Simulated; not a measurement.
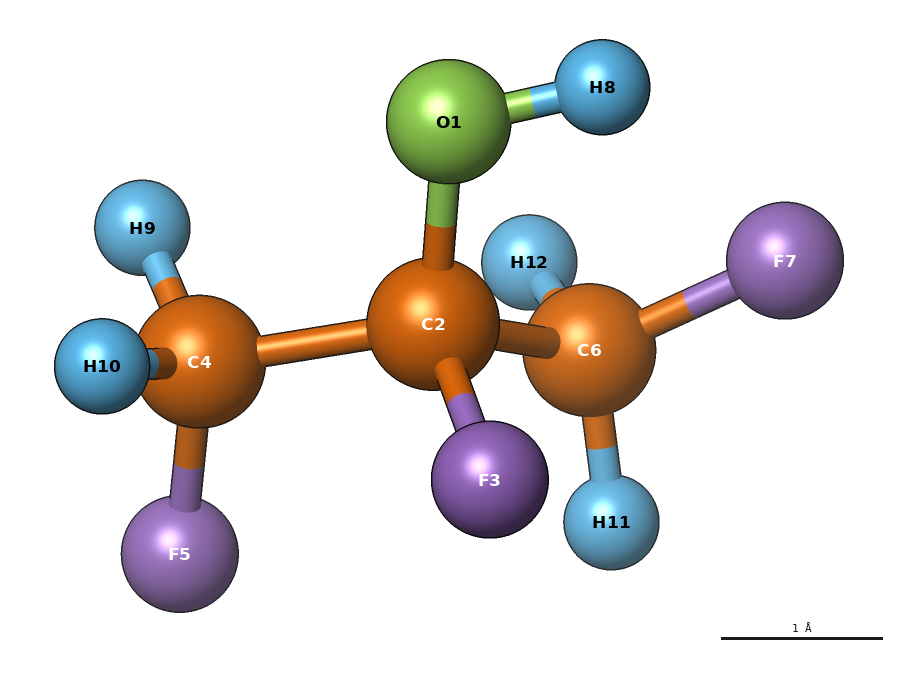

The atoms are numbered. The geometry was computed by an optimisation with PBE-D4/def2-SVP. No frequency run is at hand to confirm it as a minimum.

List the bonds and their lengths.

```
  bond  length (Å)   order
 O1–C2       1.377  single
 O1–H8       0.981  single
 C2–F3       1.406  single
 C2–C4       1.525  single
 C2–C6       1.533  single
 C4–F5       1.383  single
 C4–H9       1.112  single
C4–H10       1.111  single
 C6–F7       1.394  single
C6–H11       1.108  single
C6–H12       1.111  single
```

A run of the calculation behind this (12 atoms in its input) took 9.5 s (wall time) on 4 threads of Arm Neoverse V2. The host was shared with other jobs. The program was a development build.
